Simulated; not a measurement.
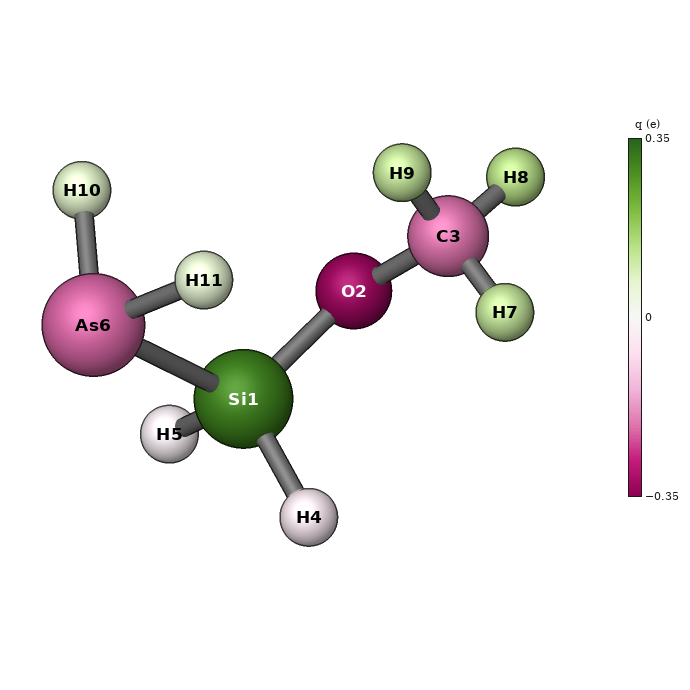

Atoms are coloured by their Mulliken charges. The computed structure is the end point of a PBE0-D4/def2-TZVP optimisation. Properties computed with RKS PBE0-D4/def2-TZVP.

Give the Mulliken charges atom by atom.

```csv
atom,value (e)
Si1,0.31
O2,−0.33
C3,−0.21
H4,−0.04
H5,−0.02
As6,−0.22
H7,0.12
H8,0.14
H9,0.12
H10,0.07
H11,0.07
```

Mulliken values depend strongly on the basis set and can even reverse the polarity of a bond.

Run time: a run of the PBE0-D4/def2-TZVP vibrational analysis behind this (11 atoms in its input) needed 92 s of wall time on 8 threads of Arm Neoverse V1. The host was shared, and the program was a development build.
